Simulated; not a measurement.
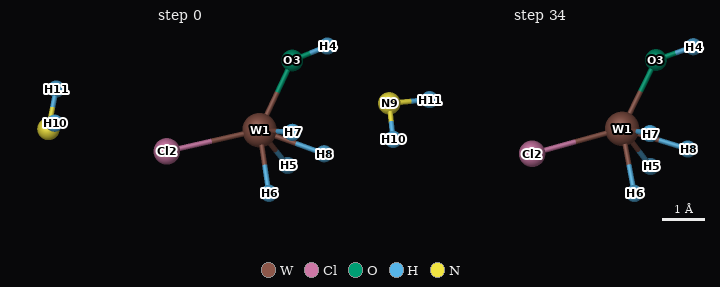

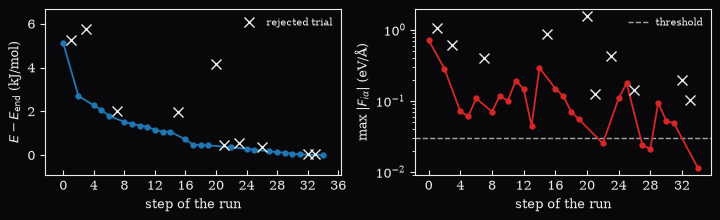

First and last geometry of a relaxation of WNH7OCl (multiplicity 2), with the history of the run. The picture is a ball-and-stick view, seen at a tilt.

The run was meant to prepare an end point of a later path (reaction) calculation, from a guessed geometry; whether the relaxed structure still is that end point isn't judged here.

Computed with an electronic-structure code, UKS PBE/def2-SVP.

Input file:
```yaml
crystal:
  periodic: [false, false, false]
  atoms:
    - { symbol: W, position_ang: [0.31459, 0.106537, 0.367395] }
    - { symbol: Cl, position_ang: [-0.582376, 0.055502, 2.556523] }
    - { symbol: O, position_ang: [2.078369, -0.261317, -0.178565] }
    - { symbol: H, position_ang: [2.432536, -0.763086, -0.93896] }
    - { symbol: H, position_ang: [-0.07728, 1.478461, -0.554194] }
    - { symbol: H, position_ang: [-1.308699, -0.182996, -0.027809] }
    - { symbol: H, position_ang: [-0.030708, -1.386569, -0.295179] }
    - { symbol: H, position_ang: [-0.080818, -0.083592, -1.256439] }
    - { symbol: "N", position_ang: [-0.390663, 0.355261, 5.467563] }
    - { symbol: H, position_ang: [-0.512689, -0.684827, 5.43423] }
    - { symbol: H, position_ang: [0.654838, 0.414725, 5.395735] }
magnetization:
  spin_polarized: true
  initial_magnetization: 1
basis:
  gaussian: { orbitals: def2-SVP }
hamiltonian:
  xc: pbe
relax:
  f_tol: 0.03
  max_steps: 50
```

Command:
```bash
dft run input.yaml --threads 4 --pin off --max-ram 5120MiB --backend cpu --events-out ev --progress --plain --runs-dir out
```

Q: Did the run converge, and what did it change?

A: It converged. The energy falls by 5.11 kJ/mol in 24 accepted moves (34 points after the start). Largest force component: 0.72 eV/Å at the start, 0.011 eV/Å at the end. The line search rejected the trial steps at points 1, 3, 7, 15, 20, 21, 23, 26 and more of the run, counted from 0. The forces were under the threshold at step 22 (counted from 0), but the run went on from there. The atom that moves furthest after the best rigid fit is N9 (0.81 Å). Largest moves by element: N 0.81 Å, H 0.71 Å, Cl 0.14 Å, O 0.11 Å, W 0.08 Å. Among the contacts that change: W1–Cl2 2.366 → 2.321 Å, W1–H5 1.699 → 1.692 Å. Among the angles between lasting bonds that change: H5–W1–H6 77.9° → 69.9°, O3–W1–H7 84.5° → 90.5°, Cl2–W1–H7 105.6° → 100.8°. Cost: 79 s on 4 threads of Arm Neoverse V1, on a shared host, peak memory 0.2 GiB.

Limits of the set-up: the start holds two separate molecules, 2.9 Å apart at their closest, whose relative position is a soft coordinate and is computed without a dispersion correction.
